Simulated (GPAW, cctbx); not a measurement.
# Convergence of structure factors with the cutoff: AlN

AlN in the hexagonal space group P6₃mc, a = 3.134 Å and c = 5.039 Å. Three structure factors of the conventional cell, by PBE in GPAW, with cutoffs from 250 eV to 750 eV on a 7 × 7 × 4 mesh. The geometry is the one relaxed with PBE.

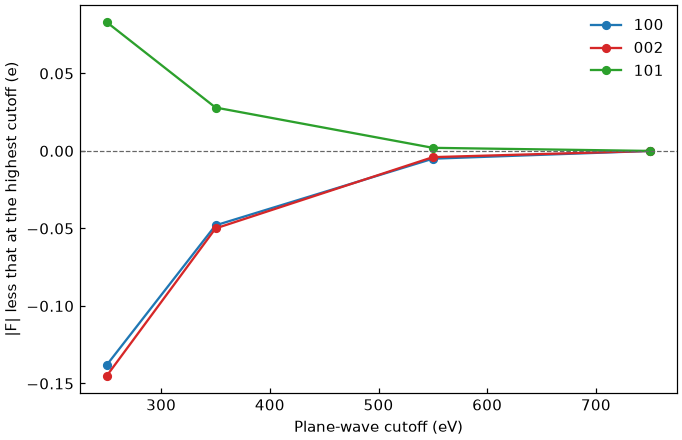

At 250 eV the worst of the three is off by 0.145 e from the last run. From 550 eV on, all three stay within 0.01 e of it. Bonding changes these structure factors by 0.50, 0.47 and 0.19 e.

Values given without a source come from calculations.

Measured cost of the runs behind these results (AlN), on shared hosts:

| program | run | level | atoms | k-mesh | cutoff | hardware | runs | wall time |
| --- | --- | --- | --- | --- | --- | --- | --- | --- |
| GPAW | SCF and density | PBE | 4 | 7×7×4 | 550 eV | 4 MPI ranks of Arm Neoverse N1 | 1 | 9.3 s |
| cctbx | structure factors | – | – | – | – | 1 thread of Arm Neoverse N1 | 4 | 0.41 to 0.43 s each |
| GPAW | SCF and density | PBE | 4 | 7×7×4 | 250 eV | 4 MPI ranks of Arm Neoverse N1 | 1 | 6 s |
| GPAW | SCF and density | PBE | 4 | 7×7×4 | 350 eV | 4 MPI ranks of Arm Neoverse N1 | 1 | 7 s |
| GPAW | SCF and density | PBE | 4 | 7×7×4 | 750 eV | 4 MPI ranks of Arm Neoverse N1 | 1 | 10 s |

Each time is that of one step. Some steps read the files of earlier runs, which need not all be listed here.
